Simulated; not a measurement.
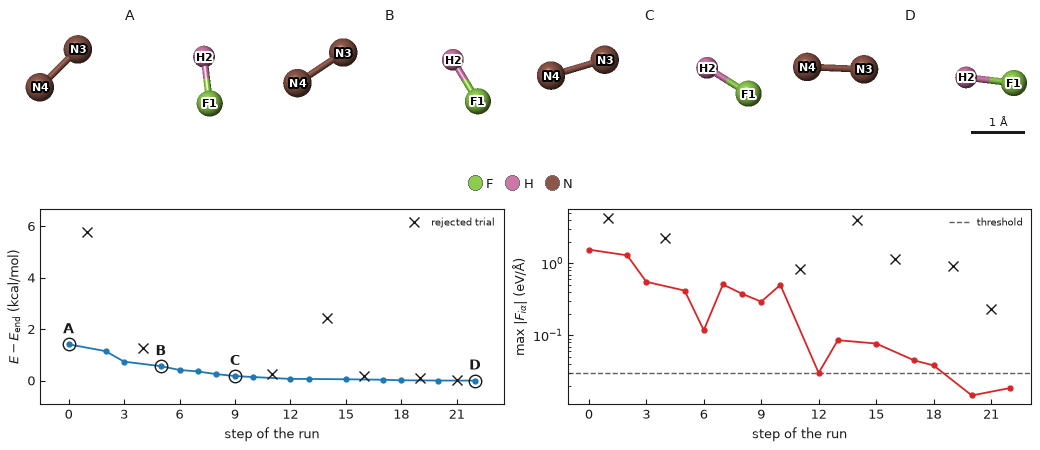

Frames of a relaxation of N2HF (coarse preliminary run), marked on the history of the run. The picture is a ball-and-stick view, seen at a tilt.

These are results of RKS PBE-D4/def2-SVP, not measurements. (force threshold 0.03 eV/Å; at most 250 steps)

### What happens along the run?

The largest move after the best rigid fit is that of F1, 0.64 Å. By element the largest moves are F 0.64 Å, H 0.55 Å, N 0.47 Å. Some distances before and after: N3–N4 1.098 → 1.111 Å. The energy falls by 1.41 kcal/mol in 15 accepted moves (22 points after the start). The largest force component goes from 1.6 to 0.019 eV/Å. The line search rejected the trial steps at points 1, 4, 11, 14, 16, 19, 21 of the run, counted from 0. The forces were under the threshold at step 20 (counted from 0), but the run went on from there. From step 0 to 5: H2 moves most (0.23 Å), energy −0.85 kcal/mol. From step 5 to 9: F1 moves most (0.26 Å), energy −0.38 kcal/mol. From step 9 to 22: F1 moves most (0.23 Å), energy −0.18 kcal/mol.

Limits of the set-up: the start holds two separate molecules, 2.5 Å apart at their closest, whose relative position is a soft coordinate.

Cost: the run behind this (4 atoms in its input) needed 9.5 s on 2 threads of Arm Neoverse V1. Launch command: `dft run in.yaml --threads 2 --pin off --events-out ev --progress --plain --max-ram 5222MiB`. The host was shared with other jobs. The program was a development build.
